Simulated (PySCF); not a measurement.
## B13N13H16: NMR shielding calculation

System: B13N13H16.
Method: GIAO KT3/pcSseg-1 NMR shielding, non-relativistic, gas phase (PySCF 2.14.0).

The geometry comes from this level: GFN2-xTB. Figures and captions count atoms from 1; the log counts them from 0 in places.

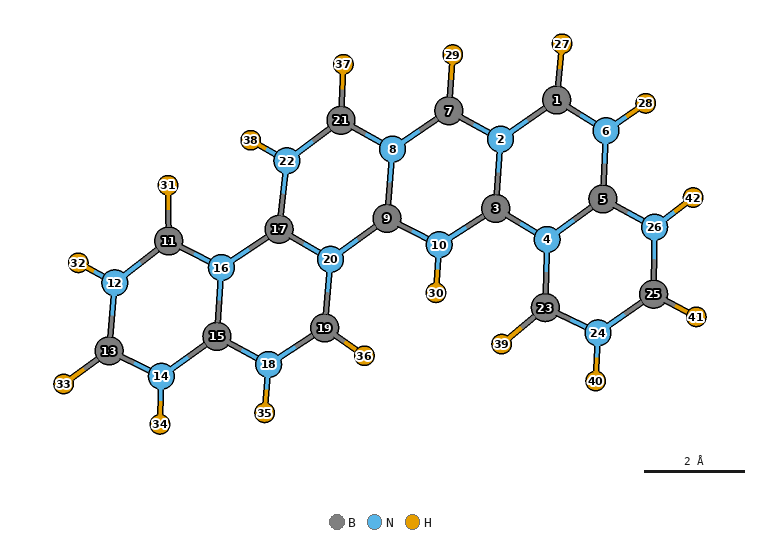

Figure 1. The input geometry (ball-and-stick view, seen at a tilt; atoms are numbered from 1 in the order of the input). Bond lengths as drawn: B–H 1.17 to 1.18 Å, B–N 1.41 to 1.46 Å and H–N 1.00 to 1.01 Å.

### Summary

- outcome: converged
- total energy: −1062.297287 hartree
- HOMO: −5.99 eV
- LUMO: −0.99 eV
- dipole moment: 2.90 D
- isotropic shielding, B: 66.7 to 81.6 ppm
- isotropic shielding, N: 107.1 to 158.1 ppm
- isotropic shielding, H: 25.2 to 27.2 ppm
- hardware: 2 CPU threads, shared host
- wall time: 32 s (CPU time 60 s)
- peak memory: 1.2 GiB

### Input file
```
{"job": {"kind": "nmr", "xc": "KT3", "basis": "pcSseg-1", "pop": false}, "charge": 0, "multiplicity": 1}
B      4.088702    -1.775569    -0.001259
N      2.854308    -1.047479    -0.000805
B      1.598080    -1.764660     0.000579
N      1.562211    -3.220838     0.001061
B      2.816847    -3.924099     0.001101
N      4.039212    -3.183168    -0.000094
B      2.841094     0.383625    -0.001648
N      1.617978     1.124252    -0.001208
B      0.355866     0.421350    -0.000018
N      0.409679    -0.995257     0.001205
B     -2.184922     4.781487     0.000423
N     -3.444517     5.430008     0.000242
B     -4.687704     4.746469     0.000440
N     -4.618377     3.339861     0.000916
B     -3.376408     2.632601     0.000351
N     -2.130713     3.351905     0.000085
B     -0.895639     2.579646    -0.000040
N     -3.357076     1.206374     0.000051
B     -2.168305     0.451006    -0.000558
N     -0.913535     1.136298    -0.000106
B      1.614220     2.556573    -0.001517
N      0.376238     3.225409    -0.000241
B      0.355831    -3.986772     0.000557
N      0.433123    -5.401514     0.001509
B      1.653475    -6.124100     0.002388
N      2.833169    -5.353819     0.001763
H      5.123818    -1.223976    -0.002673
H      4.905325    -3.700543    -0.000375
H      3.860118     0.964696    -0.002936
H     -0.461869    -1.495342     0.002337
H     -1.219765     5.453985     0.000499
H     -3.455177     6.438364    -0.000005
H     -5.712938     5.318628     0.001019
H     -5.470713     2.800503     0.001068
H     -4.240691     0.720066     0.000018
H     -2.263151    -0.720346    -0.001038
H      2.615530     3.166923    -0.002295
H      0.378723     4.232149    -0.000025
H     -0.710715    -3.491132    -0.000457
H     -0.431518    -5.920390     0.001267
H      1.677858    -7.297682     0.003090
H      3.728156    -5.819175     0.001949
```

The first line tells a small driver script what to run in PySCF; the rest is the geometry in Å.

Run as:
```bash
OMP_NUM_THREADS=2 python <driver script> task.json out
```

### What the program printed
```
start: PBE on a coarse grid of 35744 points
cycle   1  E = -1043.7225579401  dE =  4.016e+00  |g| = 1.333e+00  |ddm| = 6.396e+00
cycle   2  E = -1042.9853147560  dE =  7.372e-01  |g| = 2.255e+00  |ddm| = 2.864e+00
cycle   3  E = -1044.1153599619  dE = -1.130e+00  |g| = 2.194e-01  |ddm| = 1.942e+00
cycle   4  E = -1044.1273468458  dE = -1.199e-02  |g| = 7.056e-02  |ddm| = 2.398e-01
cycle   5  E = -1044.1284536005  dE = -1.107e-03  |g| = 2.570e-02  |ddm| = 7.137e-02
cycle   6  E = -1044.1285752748  dE = -1.217e-04  |g| = 1.138e-02  |ddm| = 2.632e-02
cycle   7  E = -1044.1286010794  dE = -2.580e-05  |g| = 2.763e-03  |ddm| = 8.816e-03
final grid: 334025 points
cycle   8  E = -1062.2921440086  dE = -5.292e-02  |g| = 1.533e-01  |ddm| = 5.675e-01
cycle   9  E = -1062.2830907231  dE =  9.053e-03  |g| = 2.557e-01  |ddm| = 2.671e-01
cycle  10  E = -1062.2972358799  dE = -1.415e-02  |g| = 1.413e-02  |ddm| = 1.674e-01
cycle  11  E = -1062.2972832078  dE = -4.733e-05  |g| = 5.323e-03  |ddm| = 1.870e-02
cycle  12  E = -1062.2972881765  dE = -4.969e-06  |g| = 1.926e-03  |ddm| = 5.302e-03
cycle  13  E = -1062.2972903353  dE = -2.159e-06  |g| = 5.080e-04  |ddm| = 2.161e-03
cycle  14  E = -1062.2972881421  dE =  2.193e-06  |g| = 1.352e-04  |ddm| = 4.574e-04
cycle  15  E = -1062.2972869418  dE =  1.200e-06  |g| = 4.457e-05  |ddm| = 1.347e-04
converged SCF energy = -1062.2972869418

GIAO shielding tensors (ppm)
atom      isotropic    diamagn.    paramagn.     s11        s22        s33       span
  0 B       71.785     197.008    -125.223     48.957     62.925    103.473     54.516
  1 N      107.358     339.117    -231.759     18.525     38.173    265.376    246.851
  2 B       78.411     204.706    -126.295     60.651     75.578     99.003     38.352
  3 N      127.348     336.399    -209.051     38.611     79.689    263.743    225.132
  4 B       81.460     198.310    -116.849     67.383     70.509    106.489     39.106
  5 N      139.732     321.147    -181.415     40.494    173.706    204.996    164.502
  6 B       66.688     199.145    -132.457     50.344     54.585     95.134     44.789
  7 N      107.051     342.148    -235.097     17.263     36.567    267.323    250.061
  8 B       78.275     204.377    -126.102     61.587     74.651     98.586     36.999
  9 N      158.074     345.259    -187.185     77.143    164.629    232.450    155.307
 10 B       76.621     197.219    -120.598     50.686     67.251    111.927     61.241
 11 N      125.175     318.333    -193.158     -8.247    160.295    223.478    231.725
 12 B       77.421     195.843    -118.422     52.731     66.577    112.954     60.223
 13 N      140.700     325.555    -184.855     40.362    172.745    208.992    168.630
 14 B       81.593     201.964    -120.371     66.729     71.121    106.929     40.200
 15 N      127.047     334.169    -207.121     38.315     77.935    264.892    226.576
 16 B       78.810     203.244    -124.434     65.479     70.831    100.120     34.641
 17 N      140.038     330.278    -190.240     39.262    174.734    206.118    166.856
 18 B       75.623     206.940    -131.317     49.792     68.138    108.941     59.149
 19 N      128.644     346.730    -218.086     44.191     81.125    260.616    216.424
 20 B       71.660     200.758    -129.099     49.016     62.970    102.993     53.977
 21 N      140.561     330.521    -189.960     31.809    162.396    227.478    195.669
 22 B       76.530     205.605    -129.075     50.825     67.331    111.435     60.610
 23 N      125.311     325.518    -200.207     -8.337    161.162    223.108    231.445
 24 B       77.396     196.356    -118.960     52.754     66.613    112.821     60.067
 25 N      140.692     320.038    -179.346     40.565    172.232    209.278    168.713
 26 H       26.887      29.400      -2.512     23.387     28.265     29.010      5.623
 27 H       27.014      24.905       2.108     21.781     27.632     31.629      9.848
 28 H       26.581      33.059      -6.479     22.744     28.017     28.980      6.236
 29 H       25.219      45.473     -20.254     14.570     30.091     30.996     16.426
 30 H       26.709      31.504      -4.795     22.106     27.633     30.388      8.282
 31 H       25.902      20.997       4.905     21.423     25.775     30.508      9.085
 32 H       27.209      22.204       5.006     24.135     27.436     30.058      5.923
 33 H       26.946      29.239      -2.293     21.621     27.937     31.280      9.659
 34 H       26.942      35.937      -8.995     21.230     28.173     31.424     10.194
 35 H       26.637      40.425     -13.788     21.083     27.271     31.556     10.473
 36 H       26.827      32.017      -5.189     23.182     28.246     29.055      5.873
 37 H       25.535      33.186      -7.651     18.132     27.404     31.070     12.938
 38 H       26.659      39.649     -12.990     21.447     27.492     31.039      9.592
 39 H       25.923      30.447      -4.524     21.343     26.109     30.318      8.975
 40 H       27.223      22.917       4.306     24.128     27.519     30.021      5.893
 41 H       26.958      22.664       4.294     21.756     27.653     31.464      9.708
```

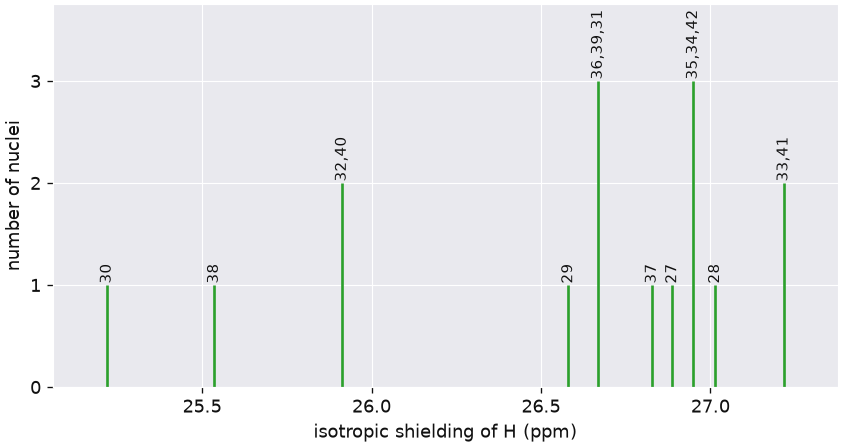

Figure 2. Isotropic shieldings of the hydrogen nuclei in this fixed geometry, labelled by atom number; shielding grows to the right, so chemical shift grows to the left. The least shielded is H30 (25.2 ppm), the most shielded H41 (27.2 ppm).

Hardware: 2 threads of Arm Neoverse V2. The machine was shared with other jobs.
